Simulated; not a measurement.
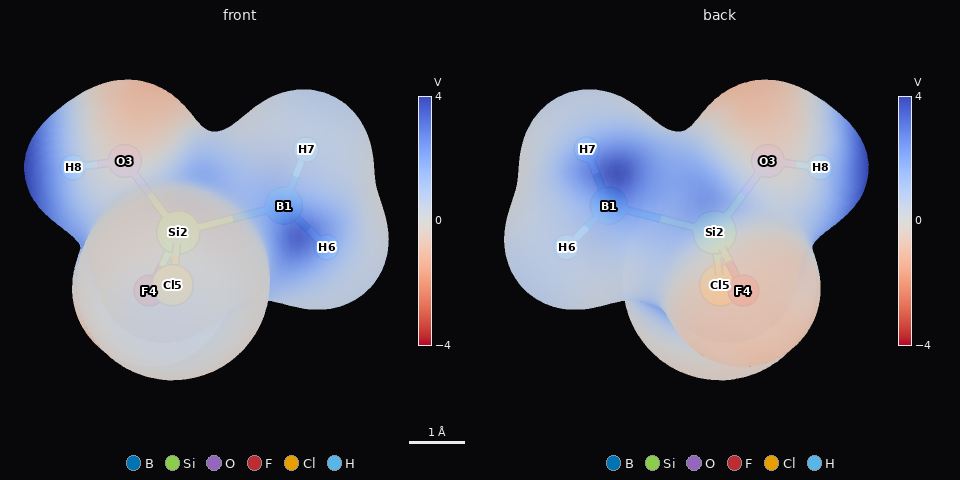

BClFH₃OSi (SMILES B[Si](O)(F)Cl). The molecular electrostatic potential painted on the density surface at 0.004 e/bohr³, seen from the front and from behind; the colour scale runs from red (negative) to blue (positive).

Geometry: PBE0-D4/def2-TZVP.

The calculation used RKS PBE0-D4/def2-TZVPP.

The calculation's input:

```
crystal:
  periodic: [false, false, false]
  atoms:
    - {symbol: B, position_ang: [-1.034669, 1.091072, -0.158326]}
    - {symbol: Si, position_ang: [0.320954, -0.370326, -0.184036]}
    - {symbol: O, position_ang: [0.402630, -1.160841, 1.232069]}
    - {symbol: F, position_ang: [0.128217, -1.436083, -1.353687]}
    - {symbol: Cl, position_ang: [2.092338, 0.590027, -0.607321]}
    - {symbol: H, position_ang: [-1.596094, 1.418971, -1.158406]}
    - {symbol: H, position_ang: [-1.234221, 1.704779, 0.844636]}
    - {symbol: H, position_ang: [1.013045, -1.894700, 1.329269]}
basis:
  gaussian: {orbitals: def2-TZVPP}
hamiltonian: {xc: pbe0, dispersion: d4}
output: {orbitals: {seedname: orbitals}}
```

Command:

```sh
dft run in.yaml --threads 2 --pin off --events-out ev --progress --plain --max-ram 4352MiB
```

Which sites attract a positive test charge, and which a negative one?

Answer. A positive charge is drawn to the negative regions and a negative charge to the positive ones. The most negative region (about −1.0 V) lies over O3, the most positive (about +3.9 V) over B1 and H8. Cl5 shows a σ-hole: about +0.4 V at the tip opposite its bond, against about −0.2 V on its flanks. O3 is a likely acceptor of a hydrogen bond.

The PBE0-D4/def2-TZVPP single point behind this (8 atoms in its input) needed 4.5 s on 2 threads of Arm Neoverse V2. The host was shared, so the time is rough. The program was a development build.
